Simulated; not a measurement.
## Electronic structure of CH4ClGaSi (SMILES Cl[SiH2][CH2][Ga]) in real space

Input

```
crystal:
  periodic: [false, false, false]
  atoms:
    - symbol: C
      position_ang: [-0.629670, -1.104200, 2.222316]
    - symbol: Cl
      position_ang: [-2.554227, -1.160548, -0.493244]
    - symbol: Ga
      position_ang: [-0.127684, -1.542074, 4.216908]
    - symbol: Si
      position_ang: [-2.241792, -1.720152, 1.522210]
    - symbol: H
      position_ang: [-2.297279, -3.218754, 1.564025]
    - symbol: H
      position_ang: [-3.400094, -1.172323, 2.302563]
    - symbol: H
      position_ang: [0.218892, -1.500785, 1.617286]
    - symbol: H
      position_ang: [-0.591153, 0.008171, 2.154227]
basis:
  gaussian: {orbitals: def2-TZVPD}
hamiltonian: {xc: pbe0}
output: {forces: true, orbitals: {seedname: orbitals}}
```

Launched as:

```sh
dft run input.yaml --threads 2 --pin off --max-ram 4350MiB --events-out events.jsonl --progress --plain --runs-dir runs
```

Geometry: BLYP-D3(BJ)/def2-SVP.

Method: isolated molecule in a Gaussian basis; Kohn-Sham density functional theory, functional PBE0.

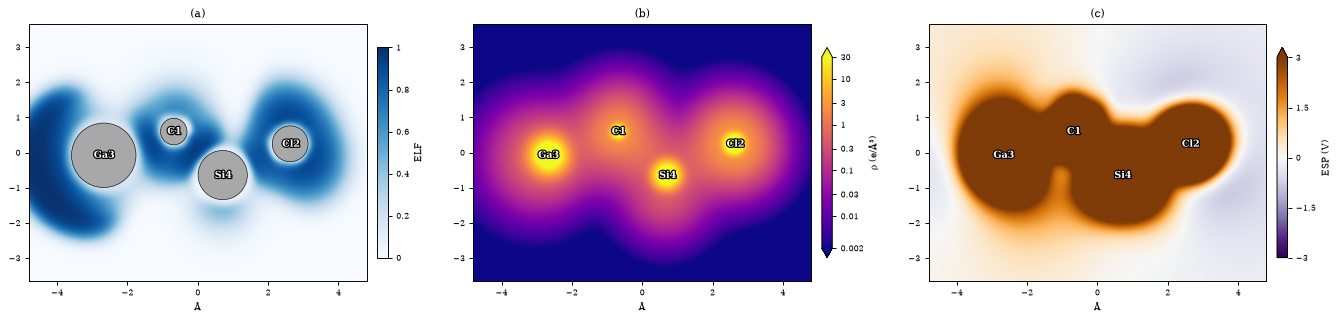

Figure 1. (a) electron localisation function; (b) electron density; (c) molecular electrostatic potential on the plane of atoms Ga3, C1 and Si4. Grey discs cover the atomic cores in the ELF map.

> Interpret the plot.

- The plane passes through C, Cl, Ga and Si nuclei.
- C–Si (1.86 Å): ρ at the midpoint is about 0.95 e/Å³; the ELF peaks at about 0.95 between the atoms; a covalent bond.
- C–Ga (2.10 Å): ρ is about 0.61 e/Å³ halfway; the ELF peaks at about 0.90 in the valence shell of C, 0.7 Å from its nucleus, and is about 0.55 at the midpoint.
- Si–Cl (2.11 Å): the density is about 0.81 e/Å³ at the midpoint; the ELF peaks at about 0.85 between the atoms; a polar covalent bond.
- The ELF also peaks beside Cl2, away from the bonds: lone-pair regions.
- In this plane, outside the dense part of the molecule, the potential is most negative (−0.8 V) near Cl2.

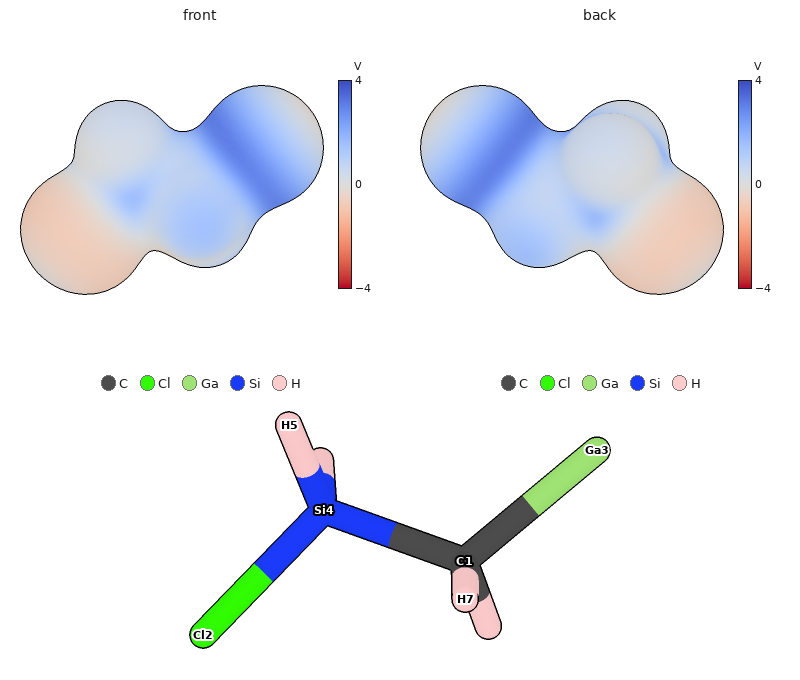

Figure 2. The molecular electrostatic potential painted on the density surface at 0.004 e/bohr³, seen from the front and from behind; red is negative and blue positive. The bare structure is drawn below in the same view.

> Describe the electrostatic potential map.

The most negative region (about −0.8 V) lies over Cl2, the most positive (about +3.0 V) over Ga3.

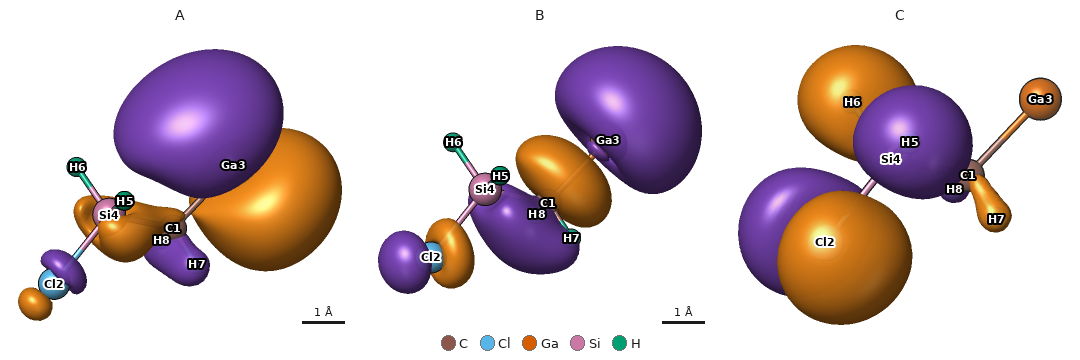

Figure 3. Three frontier orbitals at ±0.06 Å⁻³ᐟ² (orange and purple are the two phases), in no order.

> Which picture is the HOMO−1, the HOMO and the LUMO?

C is the HOMO−1 (−8.54 eV). Its weight (Hirshfeld) is mainly on Cl2 (about 65 %), Si4 (about 15 %), H6 (about 10 %) and H5 (about 10 %). B is the HOMO (−6.27 eV). Its weight (Hirshfeld) is mainly on Ga3 (about 60 %) and C1 (about 30 %). A is the LUMO (−1.90 eV). By Hirshfeld shares it lies mainly on Ga3 (about 80 %) and Si4 (about 5 %).

> What is the HOMO–LUMO gap?

4.37 eV between the orbital energies.

The run behind this (8 atoms in its input) needed 7.5 s (wall time) on 2 threads of Arm Neoverse V2. The host was shared, so the time is rough. The program was a development build.
